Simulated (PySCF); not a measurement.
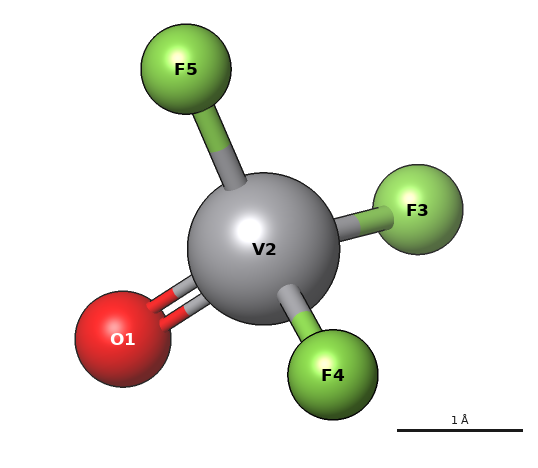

The view is orthographic, and the bar gives the scale. Charge 0, singlet. Computed geometry: PBE0-D3(BJ)/def2-SVP optimisation. No frequency run is at hand to confirm it as a minimum.

Reconstruct the coordinates (Å) as seen: x to the right, y up, z towards the viewer, origin at the mean of the atomic positions.

```xyz
5
VOF3
O   -1.14  -0.73  -0.74
V   -0.01   0.00  -0.01
F    1.23   0.31  -1.12
F    0.55  -1.02   1.24
F   -0.63   1.44   0.63
```

Cost: the PBE0-D3(BJ)/def2-SVP geometry optimisation behind this (5 atoms in its input) needed 21 s of wall time on one thread (processor not recorded).
